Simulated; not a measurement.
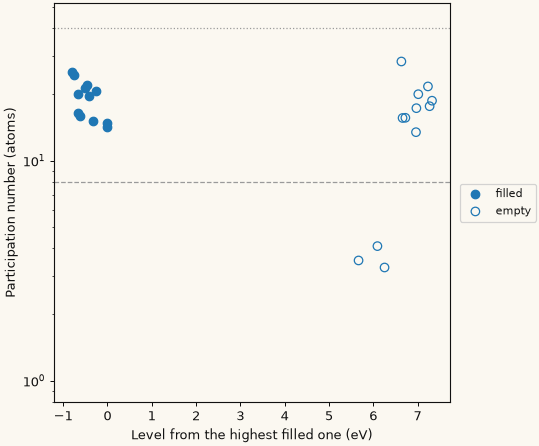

Levels near the gap of a 40-atom cell against the number of atoms over which each spreads (dotted: all atoms; dashed: a fifth of them). Host LaGaO₃ with Sc on a site of La and La on a site of Ga.

Calculation on La8ScGa7O24 (defect cell), 40 atoms in the cell.

Method: DFT, HSE06, PAW, plane waves, one k point, (0.25, 0.25, 0.25), Fermi-Dirac smearing of 0.01 eV.

Q: Which of these levels are localised (under the dashed line)?

A: 3 of the 24 levels shown spread over less than a fifth of the cell: 5.67 eV (empty, over about 4 atoms, mostly Sc), 6.09 eV (empty, over about 4 atoms, mostly Sc) and 6.26 eV (empty, over about 3 atoms, mostly Sc).

Q: How far apart are the highest filled and the lowest empty level?

A: The lowest empty level lies 5.67 eV above the highest filled one.

One k point in a finite cell, so levels carry errors of tenths of an eV.

Run time: the HSE06 single point behind this (40 atoms in its input) took 70 s on 8 threads of Intel Xeon Platinum 8488C. Command: `dft run in.yaml --threads 8 --pin off --max-ram 13300MiB --runs-dir r --events-out ev --progress --plain`. The host was shared with other jobs. The program was a development build.
